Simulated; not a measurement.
# CsH (model cell, started as zinc blende): from the cell to its phonons, part 3 of 3

Wanted: phonon frequencies of CsH (model cell, started as zinc blende) and what follows from them.

DFT PBE, scalar-relativistic, plane waves, PAW.

So far. Step 4 (Tight relaxation): The forces vanish by symmetry and the pressure is 0.001 GPa, within the tolerances set. The cell now holds 42.88 Å³/atom. Step 5 (Zone-centre response): Before it was imposed, the acoustic sum rule was missed by 2.3e-4 eV/Å² and the charge sum rule by 6.8e-5 e. Small misses are needed for a sound result but don't prove that mesh and cutoff are converged. The lowest optical mode is real, 455 cm⁻¹. The relaxed cell has a = 7.000 Å (conventional setting).

The structure was built from a prototype and need not be the compound's stable phase.

## 6. Phonons on a q mesh

Stability and thermal properties need the whole zone. Linear response on a 4×4×4 q mesh gives force constants as far as a supercell of that size would, and the tensors from the zone-centre run are typed in so that the long-range dipole term is interpolated apart.

File input.yaml:

```yaml
crystal:
  lattice:
    - [0.0, 3.500086908, 3.500086908]
    - [3.500086908, 0.0, 3.500086908]
    - [3.500086908, 3.500086908, 0.0]
  atoms:
    - { symbol: Cs, position: [0.0, 0.0, 0.0] }
    - { symbol: H, position: [0.25, 0.25, 0.25] }
kpoints:
  mp_grid: { grid: [8, 8, 8] }
hamiltonian:
  xc: pbe
scf:
  occupations: { method: fixed }
output:
  eigenvalues: true
phonons:
  method: dfpt
  qmesh: [4, 4, 4]
  temperatures: { t_max: 1000, t_step: 50 }
  qpath:
    path:
      - [[0.0, 0.0, 0.0], [-0.5, -0.5, 0.0], [-0.375, -0.375, 0.25]]
      - [[-0.375, 0.0, 0.375], [0.0, 0.0, 0.0], [0.0, 0.0, 0.5], [-0.5, -0.25, 0.25], [-0.5, -0.5, 0.0]]
    npoints: 10
  non_analytic_term:
    high_frequency_dielectric_tensor: [[2.5049, 0.0, 0.0], [0.0, 2.5049, 0.0], [0.0, 0.0, 2.5049]]
    born_effective_charges:
      - { species: Cs, tensor: [[1.003, 0.0, 0.0], [0.0, 1.003, 0.0], [0.0, 0.0, 1.003]] }
      - { species: H, tensor: [[-1.003, 0.0, 0.0], [0.0, -1.003, 0.0], [0.0, 0.0, -1.003]] }
    source: "zone-centre run at this cell"
```

Launch:

```
dft run input.yaml --threads 4 --pin off --max-ram 7168MiB --backend cpu --events-out ev --progress --plain --runs-dir out
```

Numbers of over 12 decimals in the logs are rounded to 6 here.

The log of the run:

```text
Warning: phonons: the dynamical matrix that this run interpolates holds no multipole term above the dipole-dipole one, and a site of this crystal is no centre of inversion, so its interpolated transverse optical and acoustic branches and sound speeds can stay off near Gamma, and the density of states and the thermodynamics with them. What a run solves at a wave vector of phonons.qpoints, Gamma apart, where the deck admits one, is free of this, and under fd what a larger phonons.supercell samples
[...]
Crystal: 2 atoms, lattice volume = 85.756 Å³
Basis set: ecut = 420 eV, 1687 PW (Γ), exchange–correlation on 72×72×72 points (8 copies of the dense FFT grid, shifted against one another)
Bands: 9, of which v1, the nominal top of the filled ones, is band 5 counted from 1 (4 counted from 0)
Symmetry: 24 space group operations
k-points: 29 of 512 (time reversal used)
[...]
SCF iter   1: F=—  HF=-5686.847159 eV  |F-HF|=—  |Δ(HF+E_count)|=         —  Δρ=1.07e-3  dr2=1.69e-3  ethr=1.77e-3  ⟨swp⟩=4.5  Hψ=1682  notcnv=0  defer=51
[...]
SCF iter   7: F=-5686.848422 eV  HF=-5686.848422 eV  |F-HF|=2.36e-11  |Δ(HF+E_count)|=  4.74e-10  Δρ=7.01e-8  dr2=3.30e-12  ethr=1.00e-12  ⟨swp⟩=8.8  Hψ=1799  notcnv=0
SCF 1 converged in 7 iterations: F = -5686.848422 eV  dr2 = 3.30e-12
[...]
NSCF: frozen V_eff on 29 k-points
[...]
DFPT response loops at q = (0, 0, 0) (fractional): preconditioner auto → none (the input reference at scf.mixing.eps_inf says where Resta's filter doesn't serve); β = 0.50; Broyden in place of MSR1
[...]
SCF converged after 7 iterations
Free energy (F): -5686.848422 eV
[...]
Internal energy: -5686.848422 eV  (E = F + TS)
E sigma→0 (E₀):  -5686.848422 eV
Fermi energy:    1.399469 eV
[...]
--- Band table (eV; the first three rows and the last of 29) ---
[...]
--- Phonons (Γ-DFPT): 2 representative perturbations + reference (Σ response iterations 8) ---
  ASR residual: 3.951e-5 → 0.000e0 eV/Å²; symmetrization residual: 4.477e-8 eV/Å²
  ASR residual per site (eV/Å²): 2.89e-5 3.95e-5
  Γ frequencies (cm⁻¹): 0.00 0.00 0.00 454.89 454.89 454.89
--- Phonons (arbitrary-q DFPT): 8 irreducible q on the 4×4×4 mesh ---
  q = [0.0000, 0.0000, 0.0000] (star 1, of the zone-centre solve; hermiticity 1.18e-7, symmetrization 1.92e-13): -0.00 -0.00 0.00 454.89 454.89 454.89
  q = [0.0000, 0.0000, 0.2500] (star 8, 2 solved perturbations on 288 of 512 k-point pairs; hermiticity 2.77e-7, symmetrization 1.88e-13): 13.95 13.95 41.36 450.45 450.45 638.11
[...]
q = [0.0000, 0.2500, 0.2500] (star 6, 4 solved perturbations in 528 linear systems a pass and spin channel, the states on 164 of 512 k-point pairs; hermiticity 2.21e-7, symmetrization 2.69e-13): 24.25 24.25 38.56 446.97 446.97 648.73
[...]
sum rule: each row above includes the acoustic sum rule's correction from the zone centre's row sums; it moved no ω² by more than (3.26 cm⁻¹)²
  mesh force constants: q→R imaginary residual 1.22e-18; ASR residual 3.951e-5 → 0.000e0 eV/Å²; symmetrization residual 8.882e-16 eV/Å²
  interpolated dispersion: 63 rows × 6 modes
  density of states and harmonic sums: on the 16×16×16 q-mesh, interpolated from the force constants of a 4×4×4 supercell (with the dipole–dipole term of supplied tensors)
  largest difference from the sums on the solved wave vectors: F 1.45e-2 eV, S 1.85e-5 and C_V 3.97e-6 eV/K
  zero-point energy: 0.101441 eV/cell   skipped modes (ω ≤ 0): 3   left out of the sums: 1.22e-4 of the cell's modes: C_V's classical limit lies that fraction below 3 k_B per atom; for a crystal, a wire or a layer, F and S can be off by more, and a phonons.interpolated_qmesh denser along its periods is the remedy for the sampling
```

Elapsed: 61 s, on 4 threads of Intel Xeon Platinum 8375C at 2.90GHz (Ice Lake), shared host; peak memory 1.3 GiB.

This step gave:

```
sum-rule residual before enforcement                       : 3.95e-5 eV/Å²
lowest frequency on the path                               : 0 cm⁻¹
highest frequency on the path or at a solved wavevector    : 661.3 cm⁻¹
mean frequency                                             : 272.7 cm⁻¹
Debye temperature (second moment)                          : 677 K
logarithmic mean frequency                                 : 131.6 cm⁻¹
lowest mode on the q mesh (acoustic modes at Γ apart)      : 13.95 cm⁻¹
zero-point energy per atom                                 : 50.72 meV
heat capacity at 300 K                                     : 20.22 J/(mol atoms K)
vibrational entropy at 300 K                               : 39.16 J/(mol atoms K)
edges of the widest gap between branches, on path and mesh : 63.7, 437.2 cm⁻¹
```

Frequencies (cm⁻¹) solved at each irreducible wavevector; negative means imaginary. Frequencies by wavevector, by row:

| q in reciprocal lattice units | star | mode 1 | mode 2 | mode 3 | mode 4 | mode 5 | mode 6 |
| --- | --- | --- | --- | --- | --- | --- | --- |
| 0 0 0 | 1 | 0 | 0 | 0 | 454.9 | 454.9 | 454.9 |
| 0 0 0.25 | 8 | 13.9 | 13.9 | 41.4 | 450.4 | 450.4 | 638.1 |
| 0 0 -0.5 | 4 | 19.9 | 19.9 | 63.7 | 446.5 | 446.5 | 611.7 |
| 0 0.25 0.25 | 6 | 24.2 | 24.2 | 38.6 | 447 | 447 | 648.7 |
| 0 0.25 -0.5 | 24 | 29.2 | 40.3 | 56.5 | 441.9 | 471.2 | 605.4 |
| 0 0.25 -0.25 | 12 | 21.5 | 40.6 | 52.1 | 445.2 | 480.8 | 599.8 |
| 0 -0.5 -0.5 | 3 | 36 | 36 | 59.1 | 437.2 | 437.2 | 633.5 |
| 0.25 -0.5 -0.25 | 6 | 44.2 | 48 | 51 | 437.4 | 500.6 | 579.9 |

Interpolated from a 4×4×4 q mesh, with the LO-TO term (at Γ the limit along the path; where Γ stands inside the path, tables give the limit on arrival). The phonon branches at the labelled points (cm⁻¹):

| point | branch 1 | branch 2 | branch 3 | branch 4 | branch 5 | branch 6 |
| --- | --- | --- | --- | --- | --- | --- |
| Γ | 0 | 0 | 0 | 455 | 455 | 661 |
| X | 36 | 36 | 59 | 437 | 437 | 634 |
| U | 31 | 51 | 54 | 439 | 476 | 600 |
| jump to K | 31 | 51 | 54 | 439 | 476 | 600 |
| Γ | 0 | 0 | 0 | 455 | 455 | 661 |
| L | 20 | 20 | 64 | 446 | 446 | 612 |
| W | 44 | 48 | 51 | 437 | 501 | 580 |
| X | 36 | 36 | 59 | 437 | 437 | 634 |

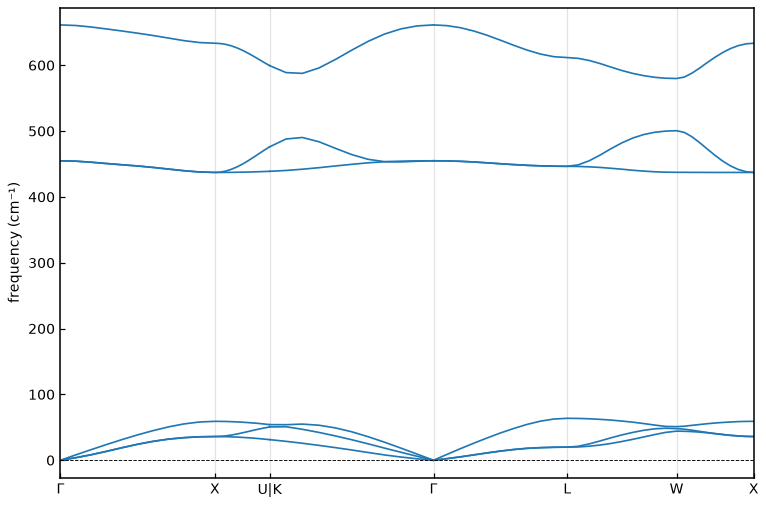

Phonon branches along the path.

The phonon density of states has structure finer than the step of the table below, so its rows give means over 50 cm⁻¹, whole bins alone (the curve runs from 5 to 665 cm⁻¹). Peaks (cm⁻¹: height): 35.0: 0.0748, 55.0: 0.0673, 445.0: 0.0743, 605.0: 0.0196.

Tetrahedra on a 16×16×16 mesh, mean over bins of 10 cm-1. Interpolated from a 4×4×4 q mesh. The phonon density of states by wavenumber; means over each step:

| wavenumber (cm⁻¹) | phonon density of states (1/cm⁻¹/cell) |
| --- | --- |
| 50 | 0.0469 |
| 100 | 0 |
| 150 | 0 |
| 200 | 0 |
| 250 | 0 |
| 300 | 0 |
| 350 | 0 |
| 400 | 0 |
| 450 | 0.0335 |
| 500 | 0.00647 |
| 550 | 1.0e-6 |
| 600 | 0.0146 |

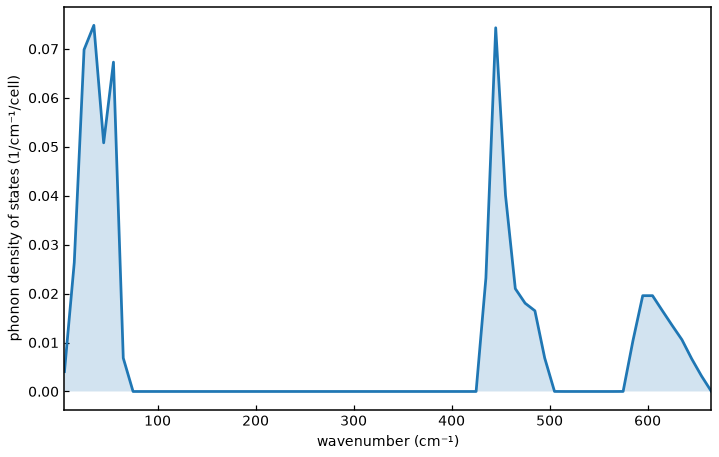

Phonon density of states, plotted against wavenumber.

The partial phonon density of states has structure finer than the step of the table below, so its rows give means over 50 cm⁻¹, whole bins alone (the curve runs from -10 to 690 cm⁻¹). Peaks (cm⁻¹: height): Cs 29.6: 0.0722; H 443.2: 0.0666, 597.2: 0.0188.

Phonopy on the run's constants, 15x15x15 mesh, Gaussian sigma 5.0 cm-1. Interpolated from a 4×4×4 q mesh. Partial phonon density of states against wavenumber; means over each step; values in 1/cm⁻¹/cell:

| wavenumber (cm⁻¹) | Cs | H |
| --- | --- | --- |
| 50 | 0.0464 | 1.6e-4 |
| 100 | 1.8e-5 | 0 |
| 150 | 0 | 0 |
| 200 | 0 | 0 |
| 250 | 0 | 0 |
| 300 | 0 | 0 |
| 350 | 0 | 0 |
| 400 | 0 | 3.7e-5 |
| 450 | 1.9e-4 | 0.0332 |
| 500 | 1.9e-5 | 0.00654 |
| 550 | 0 | 6.4e-5 |
| 600 | 1.4e-5 | 0.0144 |
| 650 | 2.2e-5 | 0.00554 |

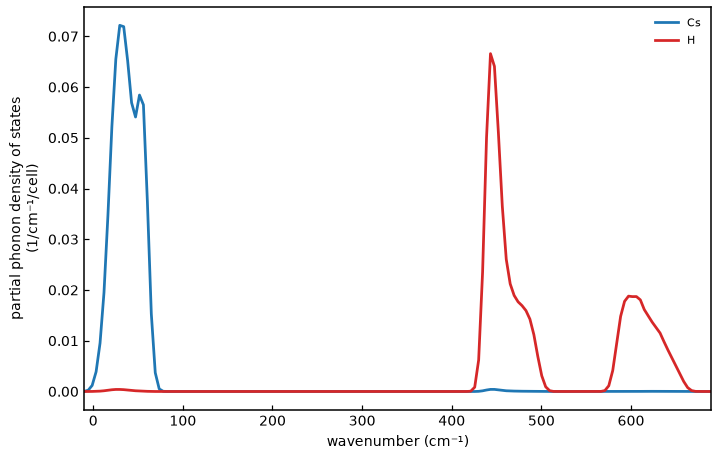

Partial phonon density of states, plotted against wavenumber.

Second derivatives of the energy by pair, one row for each kind of neighbour of each atom listed. Each entry sums the pair over the periodic images of the supercell that the q mesh stands for, and in a polar crystal it holds the long-range dipole part too. Force constants by pair, by row:

| atom | neighbour | distance (Å) | third of the trace (eV/Å²) | along the pair's line (eV/Å²) |
| --- | --- | --- | --- | --- |
| Cs1 | itself | 0 | 1.241 | – |
| Cs1 | H | 3.031 | -0.2611 | -0.5044 |
| Cs1 | Cs | 4.95 | -0.0222 | -0.1563 |
| Cs1 | H | 5.804 | 0.0026 | 0.0627 |
| Cs1 | Cs | 7 | -0.0051 | -0.0367 |
| H2 | itself | 0 | 0.9703 | – |
| H2 | Cs | 3.031 | -0.2611 | -0.5044 |
| H2 | H | 4.95 | 4.00e-4 | -0.1036 |
| H2 | Cs | 5.804 | 0.0026 | 0.0627 |
| H2 | H | 7 | -0.0015 | -0.0246 |

Harmonic thermodynamic functions per atom, from the density of states. Interpolated from a 4×4×4 q mesh. Thermodynamic functions, by row:

| T (K) | F_vib (meV/atom) | S (J/mol-atom/K) | C_V (J/mol-atom/K) |
| --- | --- | --- | --- |
| 0 | 50.72 | 0 | 0 |
| 50 | 47.53 | 13.24 | 11.22 |
| 100 | 38.32 | 21.5 | 12.7 |
| 200 | 10.48 | 31.59 | 17.03 |
| 300 | -26.33 | 39.16 | 20.22 |
| 400 | -70.18 | 45.24 | 21.94 |
| 500 | -119.7 | 50.24 | 22.9 |
| 600 | -174.1 | 54.48 | 23.48 |
| 700 | -232.4 | 58.12 | 23.84 |
| 800 | -294.4 | 61.32 | 24.09 |
| 900 | -359.4 | 64.17 | 24.26 |
| 1000 | -427.3 | 66.73 | 24.39 |

Harmonic mean-square displacement, third of the trace. Interpolated from a 4×4×4 q mesh. Mean square displacements, by row:

| T (K) | Cs1 U_eq (Å²) | H2 U_eq (Å²) |
| --- | --- | --- |
| 0 | 0.00412 | 0.03624 |
| 100 | 0.02724 | 0.05579 |
| 300 | 0.08091 | 0.107 |
| 600 | 0.1617 | 0.1962 |

Symmetry leaves 8 wavevectors to solve. The lowest mode among them, the acoustic zeros apart, lies at q = (0, 0, 0.25) and is real, 13.9 cm⁻¹.

## 7. Another isotope

An isotope changes the mass and not the force constants, so no new electronic calculation is needed; the shifts show which modes move this element.

The same force constants with the mass of H changed from 1.008 to 2.014 u (phonopy, no LO-TO term). Both lists are sorted by frequency; levels can cross, so a row need not hold one and the same mode. Modes under 3 cm⁻¹ are left out. Isotope shifts, by row:

| q | rank | natural mass (cm⁻¹) | changed mass (cm⁻¹) |
| --- | --- | --- | --- |
| 0 0 0 | 4 | 454.9 | 323 |
| 0 0 0 | 5 | 454.9 | 323 |
| 0 0 0 | 6 | 454.9 | 323 |
| 0 0 0.25 | 1 | 13.95 | 13.9 |
| 0 0 0.25 | 2 | 13.95 | 13.9 |
| 0 0 0.25 | 3 | 41.36 | 41.26 |
| 0 0 0.25 | 4 | 450.4 | 319.8 |
| 0 0 0.25 | 5 | 450.4 | 319.8 |
| 0 0 0.25 | 6 | 638.1 | 452.5 |
| 0 0 -0.5 | 1 | 19.85 | 19.78 |
| 0 0 -0.5 | 2 | 19.85 | 19.78 |
| 0 0 -0.5 | 3 | 63.67 | 63.67 |
| 0 0 -0.5 | 4 | 446.5 | 317 |
| 0 0 -0.5 | 5 | 446.5 | 317 |
| 0 0 -0.5 | 6 | 611.7 | 432.7 |
| 0 0.25 0.25 | 1 | 24.25 | 24.17 |
| 0 0.25 0.25 | 2 | 24.25 | 24.17 |
| 0 0.25 0.25 | 3 | 38.56 | 38.47 |
| 0 0.25 0.25 | 4 | 447 | 317.2 |
| 0 0.25 0.25 | 5 | 447 | 317.2 |
| 0 0.25 0.25 | 6 | 648.7 | 460 |

A mode of this element alone would shift by -29.26 %. The highest zone-centre frequency without the field goes from 454.9 to 323.0 cm⁻¹ (-29.0 %). The product of the frequency ratios over all optical modes at Γ is 0.358; the product rule, (m/m′)^(3k/2) (M′/M)^(3/2) with k = 1 such atoms and M the mass of the cell, gives 0.358.

## 8. What came out

```
space group after relaxation (within 0.01 Å)            : F-43m
volume per atom                                         : 42.9 Å³
gap on the k-mesh                                       : 2.87 eV
highest optical mode at the zone centre (no LO-TO term) : 455 cm⁻¹
top of the zone-centre spectrum with the field          : 661 cm⁻¹
lowest optical zone-centre mode                         : 455 cm⁻¹
mean high-frequency dielectric constant                 : 2.50
mean static dielectric constant                         : 5.29
largest Born charge (third of the trace)                : 1.00 e
lowest mode on the q mesh (acoustic modes at Γ apart)   : 13.9 cm⁻¹
highest frequency on the path or at a solved wavevector : 661 cm⁻¹
zero-point energy per atom                              : 50.7 meV
heat capacity at 300 K                                  : 20.2 J/(mol atoms K)
vibrational entropy at 300 K                            : 39.2 J/(mol atoms K)
Debye temperature (second moment)                       : 677 K
imaginary modes on the 4×4×4 q mesh                     : none
```

**Reading.** The structure is a minimum as far as tested: no mode is imaginary at the 8 irreducible wavevectors of the 4×4×4 mesh, and the softest away from the acoustic zeros lies at 14 cm⁻¹. Without the field, the optical modes at Γ form one degenerate level at 455 cm⁻¹. The highest mode in this list at Γ, 454.9 cm⁻¹, is mostly motion of H (99 % of the kinetic energy). With the macroscopic field of the longitudinal modes the top of the zone-centre spectrum lies at 661 cm⁻¹, against 455 cm⁻¹ without it. Lattice motion raises the mean dielectric constant from 2.505 to 5.293. The strongest infrared line is at 455 cm⁻¹. Averaged over orientations, the strongest Raman line at 532 nm and 300 K is at 455 cm⁻¹, among the modes without the field; their longitudinal partners can be Raman active too. On the path and the mesh, the widest gap between branches runs from 64 to 437 cm⁻¹. The program warns that the interpolation holds no quadrupole term, so branches close to Γ can be off in this crystal. Spin-orbit coupling is left out, which can matter for the heavy elements here. The starting cell was built on a prototype and not taken from a measurement, so the phase need not exist. These are harmonic frequencies at zero temperature: anharmonic shifts, linewidths and thermal expansion are left out.

[Logs are printed without paths, hosts, clocks, repeated set-up lines and the standing remarks that a program may print on its own settings, such as how far it seeks lower states.]

[Hosts, paths, dates, database ids (printed as entryN), source tags and the programs' standing remarks are cut or masked in the printed files.]
